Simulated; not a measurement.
Molecular dynamics, with input and output: SiSF (part 1 of 2)

System: SiSF, multiplicity 2, SMILES F[Si]=S.
Method: UKS PBE0-D4/def2-SVP.

It belongs to a series of runs on one base structure; here: dynamics from the start.

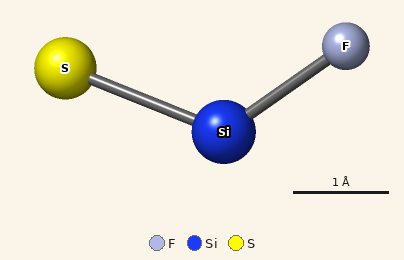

*The structure as given in the input (ball-and-stick view, seen at a tilt).*

Bond lengths as drawn: F–Si 1.62 Å and S–Si 1.96 Å.

Input file:
```yaml
crystal:
  periodic: [false, false, false]
  atoms:
    - { symbol: F, position_ang: [0.205021, 1.515654, 0.280281] }
    - { symbol: Si, position_ang: [-0.475917, 0.140707, -0.244484] }
    - { symbol: S, position_ang: [0.270897, -1.656351, -0.035797] }
magnetization:
  spin_polarized: true
  initial_magnetization: 1
basis:
  gaussian: { orbitals: def2-SVP }
hamiltonian:
  xc: pbe0
  dispersion: d4
md:
  timestep: 2.0
  n_steps: 150
  ensemble: nvt_nose_hoover
  temperature: 400.0
  initial_velocities: maxwell_boltzmann
  seed: 231167
  nose_hoover: { tau: 50.0, chain_length: 1 }
```

Hardware: 1 thread of Intel Xeon (Granite Rapids), 192 GiB of memory available, shared host.

Launch command:
```bash
dft run input.yaml --threads 1 --pin off --max-ram 2048MiB --backend cpu --events-out ev --progress --plain --runs-dir out
```

What the program printed:
```
Engine: dft, x86_64-unknown-linux-gnu
Functional definition: PBE0
  parameter a = 0.25
  parameter kappa = 0.804
  parameter beta = 0.06672455060314922
  exchange = (1 - a)*pbe_x(kappa = kappa, mu = beta*pi^2/3) + a*exact_x
  correlation = pbe_c(beta = beta)
478 factors; integrals over basis functions are off by at most 3.9e-4 eV
mean field evaluation 1: about -21410.5556 eV, gradient 2.2e1 eV
mean field evaluation 2: about -21406.0805 eV, gradient 3.8e1 eV
mean field evaluation 4: about -21412.6590 eV, gradient 2.1e0 eV
mean field evaluation 8: about -21412.6888 eV, gradient 2.4e-2 eV
mean field evaluation 16: about -21412.6888 eV, gradient 3.4e-5 eV
mean field -21412.68882287 eV, -786.9018001988 hartree, gradient 3.4e-5 eV, S^2 0.756702; 0 other end points of the search recorded, 0 dependent functions left out
the calculation of the forces begins
reference -21412.68883997 eV, -786.9018008272 hartree; 20, 19 occupied and 30, 31 virtual orbitals, 478 factors
md step     0: t =     0.00 fs  T =   400.0 K  F+E_penalty+E_count = -21412.74541190 eV  E_kin = 0.051704 eV  conserved = -21412.69370790 eV  (31 SCF iters)
these checks for a lower state are left out or cut short: starts, cluster_reference, orbital_swaps, neighbouring_geometries, increment
478 factors; integrals over basis functions are off by at most 4.0e-4 eV
mean field -21412.68594430 eV, -786.9016944131 hartree, gradient 7.9e-5 eV, S^2 0.756898; 0 other end points of the search recorded, 0 dependent functions left out
the calculation of the forces begins
reference -21412.68596132 eV, -786.9016950386 hartree; 20, 19 occupied and 30, 31 virtual orbitals, 478 factors
md step     1: t =     2.00 fs  T =   377.7 K  F+E_penalty+E_count = -21412.74245326 eV  E_kin = 0.048821 eV  conserved = -21412.69363357 eV  (34 SCF iters)
[... from here on the SCF iterations and repeated set-up lines of each step are left out, up to the last step ...]
md step     2: t =     4.00 fs  T =   315.4 K  F+E_penalty+E_count = -21412.73425160 eV  E_kin = 0.040773 eV  conserved = -21412.69349020 eV  (34 SCF iters)
md step     3: t =     6.00 fs  T =   229.7 K  F+E_penalty+E_count = -21412.72296169 eV  E_kin = 0.029686 eV  conserved = -21412.69331905 eV  (34 SCF iters)
md step     4: t =     8.00 fs  T =   140.4 K  F+E_penalty+E_count = -21412.71121093 eV  E_kin = 0.018147 eV  conserved = -21412.69315962 eV  (35 SCF iters)
md step     5: t =    10.00 fs  T =    66.4 K  F+E_penalty+E_count = -21412.70147508 eV  E_kin = 0.008585 eV  conserved = -21412.69304149 eV  (33 SCF iters)
md step     6: t =    12.00 fs  T =    21.8 K  F+E_penalty+E_count = -21412.69560500 eV  E_kin = 0.002812 eV  conserved = -21412.69298188 eV  (31 SCF iters)
md step     7: t =    14.00 fs  T =    13.7 K  F+E_penalty+E_count = -21412.69455089 eV  E_kin = 0.001777 eV  conserved = -21412.69298557 eV  (31 SCF iters)
md step     8: t =    16.00 fs  T =    42.5 K  F+E_penalty+E_count = -21412.69828138 eV  E_kin = 0.005496 eV  conserved = -21412.69304604 eV  (32 SCF iters)
md step     9: t =    18.00 fs  T =   101.6 K  F+E_penalty+E_count = -21412.70587355 eV  E_kin = 0.013136 eV  conserved = -21412.69314806 eV  (33 SCF iters)
md step    10: t =    20.00 fs  T =   179.6 K  F+E_penalty+E_count = -21412.71573961 eV  E_kin = 0.023213 eV  conserved = -21412.69327082 eV  (34 SCF iters)
md step    11: t =    22.00 fs  T =   262.0 K  F+E_penalty+E_count = -21412.72594419 eV  E_kin = 0.033869 eV  conserved = -21412.69339220 eV  (34 SCF iters)
md step    12: t =    24.00 fs  T =   334.1 K  F+E_penalty+E_count = -21412.73454648 eV  E_kin = 0.043184 eV  conserved = -21412.69349391 eV  (33 SCF iters)
md step    13: t =    26.00 fs  T =   382.7 K  F+E_penalty+E_count = -21412.73989076 eV  E_kin = 0.049462 eV  conserved = -21412.69356414 eV  (34 SCF iters)
md step    14: t =    28.00 fs  T =   398.0 K  F+E_penalty+E_count = -21412.74080288 eV  E_kin = 0.051444 eV  conserved = -21412.69359647 eV  (34 SCF iters)
md step    15: t =    30.00 fs  T =   375.0 K  F+E_penalty+E_count = -21412.73672254 eV  E_kin = 0.048474 eV  conserved = -21412.69358076 eV  (33 SCF iters)
md step    16: t =    32.00 fs  T =   314.8 K  F+E_penalty+E_count = -21412.72787761 eV  E_kin = 0.040696 eV  conserved = -21412.69350007 eV  (33 SCF iters)
md step    17: t =    34.00 fs  T =   226.8 K  F+E_penalty+E_count = -21412.71554124 eV  E_kin = 0.029318 eV  conserved = -21412.69334123 eV  (34 SCF iters)
md step    18: t =    36.00 fs  T =   129.7 K  F+E_penalty+E_count = -21412.70220810 eV  E_kin = 0.016763 eV  conserved = -21412.69311951 eV  (31 SCF iters)
md step    19: t =    38.00 fs  T =    49.6 K  F+E_penalty+E_count = -21412.69133464 eV  E_kin = 0.006416 eV  conserved = -21412.69289650 eV  (30 SCF iters)
md step    20: t =    40.00 fs  T =    13.4 K  F+E_penalty+E_count = -21412.68639685 eV  E_kin = 0.001727 eV  conserved = -21412.69276476 eV  (31 SCF iters)
md step    21: t =    42.00 fs  T =    37.9 K  F+E_penalty+E_count = -21412.68949288 eV  E_kin = 0.004898 eV  conserved = -21412.69279728 eV  (29 SCF iters)
md step    22: t =    44.00 fs  T =   122.1 K  F+E_penalty+E_count = -21412.70021213 eV  E_kin = 0.015782 eV  conserved = -21412.69299610 eV  (31 SCF iters)
md step    23: t =    46.00 fs  T =   245.1 K  F+E_penalty+E_count = -21412.71551442 eV  E_kin = 0.031680 eV  conserved = -21412.69328380 eV  (34 SCF iters)
md step    24: t =    48.00 fs  T =   373.1 K  F+E_penalty+E_count = -21412.73079138 eV  E_kin = 0.048230 eV  conserved = -21412.69354568 eV  (34 SCF iters)
md step    25: t =    50.00 fs  T =   471.6 K  F+E_penalty+E_count = -21412.74155914 eV  E_kin = 0.060963 eV  conserved = -21412.69368993 eV  (33 SCF iters)
md step    26: t =    52.00 fs  T =   516.6 K  F+E_penalty+E_count = -21412.74492465 eV  E_kin = 0.066771 eV  conserved = -21412.69368381 eV  (33 SCF iters)
md step    27: t =    54.00 fs  T =   500.3 K  F+E_penalty+E_count = -21412.74023922 eV  E_kin = 0.064670 eV  conserved = -21412.69355125 eV  (33 SCF iters)
md step    28: t =    56.00 fs  T =   431.1 K  F+E_penalty+E_count = -21412.72888705 eV  E_kin = 0.055725 eV  conserved = -21412.69334657 eV  (33 SCF iters)
md step    29: t =    58.00 fs  T =   327.9 K  F+E_penalty+E_count = -21412.71354627 eV  E_kin = 0.042388 eV  conserved = -21412.69312629 eV  (34 SCF iters)
md step    30: t =    60.00 fs  T =   214.1 K  F+E_penalty+E_count = -21412.69734464 eV  E_kin = 0.027675 eV  conserved = -21412.69293147 eV  (34 SCF iters)
md step    31: t =    62.00 fs  T =   112.0 K  F+E_penalty+E_count = -21412.68319603 eV  E_kin = 0.014482 eV  conserved = -21412.69278403 eV  (33 SCF iters)
md step    32: t =    64.00 fs  T =    40.1 K  F+E_penalty+E_count = -21412.67340483 eV  E_kin = 0.005180 eV  conserved = -21412.69269326 eV  (34 SCF iters)
md step    33: t =    66.00 fs  T =    11.1 K  F+E_penalty+E_count = -21412.66947963 eV  E_kin = 0.001431 eV  conserved = -21412.69266058 eV  (32 SCF iters)
md step    34: t =    68.00 fs  T =    31.8 K  F+E_penalty+E_count = -21412.67206193 eV  E_kin = 0.004117 eV  conserved = -21412.69268635 eV  (31 SCF iters)
md step    35: t =    70.00 fs  T =   102.7 K  F+E_penalty+E_count = -21412.68087877 eV  E_kin = 0.013279 eV  conserved = -21412.69277149 eV  (34 SCF iters)
md step    36: t =    72.00 fs  T =   216.7 K  F+E_penalty+E_count = -21412.69468766 eV  E_kin = 0.028011 eV  conserved = -21412.69291579 eV  (32 SCF iters)
md step    37: t =    74.00 fs  T =   358.5 K  F+E_penalty+E_count = -21412.71124273 eV  E_kin = 0.046345 eV  conserved = -21412.69311183 eV  (33 SCF iters)
md step    38: t =    76.00 fs  T =   504.7 K  F+E_penalty+E_count = -21412.72737940 eV  E_kin = 0.065237 eV  conserved = -21412.69333762 eV  (33 SCF iters)
md step    39: t =    78.00 fs  T =   625.4 K  F+E_penalty+E_count = -21412.73935151 eV  E_kin = 0.080844 eV  conserved = -21412.69354868 eV  (33 SCF iters)
md step    40: t =    80.00 fs  T =   690.4 K  F+E_penalty+E_count = -21412.74354313 eV  E_kin = 0.089240 eV  conserved = -21412.69367972 eV  (33 SCF iters)
md step    41: t =    82.00 fs  T =   677.4 K  F+E_penalty+E_count = -21412.73753589 eV  E_kin = 0.087565 eV  conserved = -21412.69366023 eV  (33 SCF iters)
md step    42: t =    84.00 fs  T =   582.6 K  F+E_penalty+E_count = -21412.72126167 eV  E_kin = 0.075308 eV  conserved = -21412.69344769 eV  (33 SCF iters)
md step    43: t =    86.00 fs  T =   426.2 K  F+E_penalty+E_count = -21412.69770033 eV  E_kin = 0.055084 eV  conserved = -21412.69306610 eV  (34 SCF iters)
md step    44: t =    88.00 fs  T =   250.2 K  F+E_penalty+E_count = -21412.67253504 eV  E_kin = 0.032336 eV  conserved = -21412.69262119 eV  (33 SCF iters)
md step    45: t =    90.00 fs  T =   106.7 K  F+E_penalty+E_count = -21412.65256343 eV  E_kin = 0.013787 eV  conserved = -21412.69226429 eV  (32 SCF iters)
md step    46: t =    92.00 fs  T =    40.5 K  F+E_penalty+E_count = -21412.64340378 eV  E_kin = 0.005234 eV  conserved = -21412.69211859 eV  (30 SCF iters)
md step    47: t =    94.00 fs  T =    74.9 K  F+E_penalty+E_count = -21412.64756611 eV  E_kin = 0.009678 eV  conserved = -21412.69221872 eV  (31 SCF iters)
md step    48: t =    96.00 fs  T =   205.4 K  F+E_penalty+E_count = -21412.66375519 eV  E_kin = 0.026548 eV  conserved = -21412.69250956 eV  (33 SCF iters)
md step    49: t =    98.00 fs  T =   402.7 K  F+E_penalty+E_count = -21412.68747349 eV  E_kin = 0.052048 eV  conserved = -21412.69289075 eV  (32 SCF iters)
md step    50: t =   100.00 fs  T =   620.6 K  F+E_penalty+E_count = -21412.71237825 eV  E_kin = 0.080224 eV  conserved = -21412.69325697 eV  (33 SCF iters)
md step    51: t =   102.00 fs  T =   807.5 K  F+E_penalty+E_count = -21412.73187161 eV  E_kin = 0.104382 eV  conserved = -21412.69351425 eV  (33 SCF iters)
md step    52: t =   104.00 fs  T =   918.3 K  F+E_penalty+E_count = -21412.74067288 eV  E_kin = 0.118706 eV  conserved = -21412.69359292 eV  (34 SCF iters)
md step    53: t =   106.00 fs  T =   926.8 K  F+E_penalty+E_count = -21412.73611864 eV  E_kin = 0.119792 eV  conserved = -21412.69346881 eV  (37 SCF iters)
md step    54: t =   108.00 fs  T =   832.1 K  F+E_penalty+E_count = -21412.71878791 eV  E_kin = 0.107557 eV  conserved = -21412.69317378 eV  (37 SCF iters)
md step    55: t =   110.00 fs  T =   658.4 K  F+E_penalty+E_count = -21412.69219951 eV  E_kin = 0.085105 eV  conserved = -21412.69278341 eV  (38 SCF iters)
md step    56: t =   112.00 fs  T =   446.2 K  F+E_penalty+E_count = -21412.66174382 eV  E_kin = 0.057681 eV  conserved = -21412.69238262 eV  (39 SCF iters)
md step    57: t =   114.00 fs  T =   241.6 K  F+E_penalty+E_count = -21412.63333447 eV  E_kin = 0.031228 eV  conserved = -21412.69204367 eV  (38 SCF iters)
md step    58: t =   116.00 fs  T =    86.1 K  F+E_penalty+E_count = -21412.61220658 eV  E_kin = 0.011124 eV  conserved = -21412.69181406 eV  (42 SCF iters)
md step    59: t =   118.00 fs  T =    10.4 K  F+E_penalty+E_count = -21412.60208101 eV  E_kin = 0.001341 eV  conserved = -21412.69171827 eV  (32 SCF iters)
md step    60: t =   120.00 fs  T =    31.1 K  F+E_penalty+E_count = -21412.60469236 eV  E_kin = 0.004024 eV  conserved = -21412.69176326 eV  (32 SCF iters)
md step    61: t =   122.00 fs  T =   149.1 K  F+E_penalty+E_count = -21412.61959121 eV  E_kin = 0.019278 eV  conserved = -21412.69194214 eV  (34 SCF iters)
md step    62: t =   124.00 fs  T =   348.8 K  F+E_penalty+E_count = -21412.64416060 eV  E_kin = 0.045091 eV  conserved = -21412.69223292 eV  (35 SCF iters)
md step    63: t =   126.00 fs  T =   598.7 K  F+E_penalty+E_count = -21412.67387803 eV  E_kin = 0.077385 eV  conserved = -21412.69259392 eV  (36 SCF iters)
md step    64: t =   128.00 fs  T =   854.2 K  F+E_penalty+E_count = -21412.70292206 eV  E_kin = 0.110414 eV  conserved = -21412.69296208 eV  (34 SCF iters)
md step    65: t =   130.00 fs  T =  1065.2 K  F+E_penalty+E_count = -21412.72517829 eV  E_kin = 0.137682 eV  conserved = -21412.69326323 eV  (34 SCF iters)
md step    66: t =   132.00 fs  T =  1186.1 K  F+E_penalty+E_count = -21412.73549886 eV  E_kin = 0.153314 eV  conserved = -21412.69343313 eV  (34 SCF iters)
md step    67: t =   134.00 fs  T =  1187.5 K  F+E_penalty+E_count = -21412.73084235 eV  E_kin = 0.153496 eV  conserved = -21412.69344201 eV  (34 SCF iters)
md step    68: t =   136.00 fs  T =  1063.2 K  F+E_penalty+E_count = -21412.71090964 eV  E_kin = 0.137433 eV  conserved = -21412.69328279 eV  (33 SCF iters)
md step    69: t =   138.00 fs  T =   833.4 K  F+E_penalty+E_count = -21412.67835550 eV  E_kin = 0.107719 eV  conserved = -21412.69293602 eV  (31 SCF iters)
md step    70: t =   140.00 fs  T =   545.1 K  F+E_penalty+E_count = -21412.63902872 eV  E_kin = 0.070461 eV  conserved = -21412.69237522 eV  (33 SCF iters)
md step    71: t =   142.00 fs  T =   271.4 K  F+E_penalty+E_count = -21412.60211372 eV  E_kin = 0.035077 eV  conserved = -21412.69166832 eV  (32 SCF iters)
md step    72: t =   144.00 fs  T =    98.7 K  F+E_penalty+E_count = -21412.57880771 eV  E_kin = 0.012760 eV  conserved = -21412.69107113 eV  (32 SCF iters)
md step    73: t =   146.00 fs  T =    98.4 K  F+E_penalty+E_count = -21412.57838188 eV  E_kin = 0.012714 eV  conserved = -21412.69092981 eV  (32 SCF iters)
md step    74: t =   148.00 fs  T =   289.8 K  F+E_penalty+E_count = -21412.60307596 eV  E_kin = 0.037462 eV  conserved = -21412.69140551 eV  (33 SCF iters)
md step    75: t =   150.00 fs  T =   622.0 K  F+E_penalty+E_count = -21412.64562720 eV  E_kin = 0.080397 eV  conserved = -21412.69229792 eV  (33 SCF iters)
md step    76: t =   152.00 fs  T =   989.6 K  F+E_penalty+E_count = -21412.69196535 eV  E_kin = 0.127911 eV  conserved = -21412.69317589 eV  (32 SCF iters)
md step    77: t =   154.00 fs  T =  1277.8 K  F+E_penalty+E_count = -21412.72751223 eV  E_kin = 0.165169 eV  conserved = -21412.69367854 eV  (32 SCF iters)
md step    78: t =   156.00 fs  T =  1408.1 K  F+E_penalty+E_count = -21412.74292319 eV  E_kin = 0.182006 eV  conserved = -21412.69370014 eV  (34 SCF iters)
md step    79: t =   158.00 fs  T =  1360.2 K  F+E_penalty+E_count = -21412.73628901 eV  E_kin = 0.175816 eV  conserved = -21412.69335666 eV  (37 SCF iters)
md step    80: t =   160.00 fs  T =  1166.1 K  F+E_penalty+E_count = -21412.71181597 eV  E_kin = 0.150731 eV  conserved = -21412.69284567 eV  (38 SCF iters)
md step    81: t =   162.00 fs  T =   886.5 K  F+E_penalty+E_count = -21412.67687114 eV  E_kin = 0.114590 eV  conserved = -21412.69233349 eV  (37 SCF iters)
md step    82: t =   164.00 fs  T =   586.3 K  F+E_penalty+E_count = -21412.63924291 eV  E_kin = 0.075787 eV  conserved = -21412.69191147 eV  (38 SCF iters)
md step    83: t =   166.00 fs  T =   319.2 K  F+E_penalty+E_count = -21412.60549098 eV  E_kin = 0.041261 eV  conserved = -21412.69160905 eV  (49 SCF iters)
md step    84: t =   168.00 fs  T =   122.1 K  F+E_penalty+E_count = -21412.58033937 eV  E_kin = 0.015785 eV  conserved = -21412.69142082 eV  (34 SCF iters)
md step    85: t =   170.00 fs  T =    16.2 K  F+E_penalty+E_count = -21412.56670122 eV  E_kin = 0.002093 eV  conserved = -21412.69133030 eV  (34 SCF iters)
md step    86: t =   172.00 fs  T =    10.1 K  F+E_penalty+E_count = -21412.56592971 eV  E_kin = 0.001304 eV  conserved = -21412.69132540 eV  (27 SCF iters)
md step    87: t =   174.00 fs  T =   102.5 K  F+E_penalty+E_count = -21412.57802159 eV  E_kin = 0.013249 eV  conserved = -21412.69140530 eV  (34 SCF iters)
md step    88: t =   176.00 fs  T =   282.5 K  F+E_penalty+E_count = -21412.60164812 eV  E_kin = 0.036520 eV  conserved = -21412.69158025 eV  (34 SCF iters)
md step    89: t =   178.00 fs  T =   528.1 K  F+E_penalty+E_count = -21412.63401870 eV  E_kin = 0.068262 eV  conserved = -21412.69186459 eV  (35 SCF iters)
md step    90: t =   180.00 fs  T =   803.7 K  F+E_penalty+E_count = -21412.67070280 eV  E_kin = 0.103882 eV  conserved = -21412.69226237 eV  (34 SCF iters)
md step    91: t =   182.00 fs  T =  1060.1 K  F+E_penalty+E_count = -21412.70565657 eV  E_kin = 0.137026 eV  conserved = -21412.69274691 eV  (34 SCF iters)
md step    92: t =   184.00 fs  T =  1239.9 K  F+E_penalty+E_count = -21412.73179116 eV  E_kin = 0.160263 eV  conserved = -21412.69323927 eV  (34 SCF iters)
md step    93: t =   186.00 fs  T =  1290.4 K  F+E_penalty+E_count = -21412.74239625 eV  E_kin = 0.166797 eV  conserved = -21412.69359837 eV  (34 SCF iters)
md step    94: t =   188.00 fs  T =  1184.0 K  F+E_penalty+E_count = -21412.73342667 eV  E_kin = 0.153044 eV  conserved = -21412.69365610 eV  (34 SCF iters)
md step    95: t =   190.00 fs  T =   936.4 K  F+E_penalty+E_count = -21412.70594284 eV  E_kin = 0.121033 eV  conserved = -21412.69330744 eV  (32 SCF iters)
md step    96: t =   192.00 fs  T =   611.7 K  F+E_penalty+E_count = -21412.66725640 eV  E_kin = 0.079062 eV  conserved = -21412.69261755 eV  (32 SCF iters)
md step    97: t =   194.00 fs  T =   305.2 K  F+E_penalty+E_count = -21412.62933728 eV  E_kin = 0.039446 eV  conserved = -21412.69185746 eV  (33 SCF iters)
md step    98: t =   196.00 fs  T =   107.4 K  F+E_penalty+E_count = -21412.60439045 eV  E_kin = 0.013887 eV  conserved = -21412.69137654 eV  (32 SCF iters)
md step    99: t =   198.00 fs  T =    68.0 K  F+E_penalty+E_count = -21412.59973919 eV  E_kin = 0.008796 eV  conserved = -21412.69137608 eV  (29 SCF iters)
md step   100: t =   200.00 fs  T =   179.8 K  F+E_penalty+E_count = -21412.61517317 eV  E_kin = 0.023241 eV  conserved = -21412.69178490 eV  (34 SCF iters)
md step   101: t =   202.00 fs  T =   390.4 K  F+E_penalty+E_count = -21412.64424548 eV  E_kin = 0.050464 eV  conserved = -21412.69235701 eV  (33 SCF iters)
md step   102: t =   204.00 fs  T =   629.8 K  F+E_penalty+E_count = -21412.67799917 eV  E_kin = 0.081411 eV  conserved = -21412.69287303 eV  (32 SCF iters)
md step   103: t =   206.00 fs  T =   834.7 K  F+E_penalty+E_count = -21412.70831093 eV  E_kin = 0.107893 eV  conserved = -21412.69324168 eV  (32 SCF iters)
md step   104: t =   208.00 fs  T =   960.5 K  F+E_penalty+E_count = -21412.72941964 eV  E_kin = 0.124153 eV  conserved = -21412.69345651 eV  (34 SCF iters)
md step   105: t =   210.00 fs  T =   984.7 K  F+E_penalty+E_count = -21412.73817443 eV  E_kin = 0.127279 eV  conserved = -21412.69352194 eV  (34 SCF iters)
md step   106: t =   212.00 fs  T =   906.9 K  F+E_penalty+E_count = -21412.73399772 eV  E_kin = 0.117227 eV  conserved = -21412.69343813 eV  (34 SCF iters)
md step   107: t =   214.00 fs  T =   747.4 K  F+E_penalty+E_count = -21412.71879148 eV  E_kin = 0.096608 eV  conserved = -21412.69322412 eV  (37 SCF iters)
md step   108: t =   216.00 fs  T =   541.5 K  F+E_penalty+E_count = -21412.69648975 eV  E_kin = 0.069993 eV  conserved = -21412.69293017 eV  (35 SCF iters)
md step   109: t =   218.00 fs  T =   331.0 K  F+E_penalty+E_count = -21412.67215090 eV  E_kin = 0.042783 eV  conserved = -21412.69262128 eV  (35 SCF iters)
md step   110: t =   220.00 fs  T =   154.7 K  F+E_penalty+E_count = -21412.65086048 eV  E_kin = 0.020002 eV  conserved = -21412.69235731 eV  (35 SCF iters)
md step   111: t =   222.00 fs  T =    41.8 K  F+E_penalty+E_count = -21412.63677810 eV  E_kin = 0.005408 eV  conserved = -21412.69218159 eV  (33 SCF iters)
md step   112: t =   224.00 fs  T =     8.0 K  F+E_penalty+E_count = -21412.63250517 eV  E_kin = 0.001032 eV  conserved = -21412.69211919 eV  (32 SCF iters)
md step   113: t =   226.00 fs  T =    54.5 K  F+E_penalty+E_count = -21412.63877752 eV  E_kin = 0.007049 eV  conserved = -21412.69217913 eV  (50 SCF iters)
md step   114: t =   228.00 fs  T =   169.1 K  F+E_penalty+E_count = -21412.65442017 eV  E_kin = 0.021856 eV  conserved = -21412.69235582 eV  (34 SCF iters)
md step   115: t =   230.00 fs  T =   327.1 K  F+E_penalty+E_count = -21412.67652640 eV  E_kin = 0.042283 eV  conserved = -21412.69262745 eV  (34 SCF iters)
```

Timing: the PBE0-D4/def2-SVP dynamics run behind this (3 atoms in its input) needed 2.8 min of wall time on one thread of Intel Xeon 6975P-C (Granite Rapids). The machine was shared with other jobs. The program was a development build.
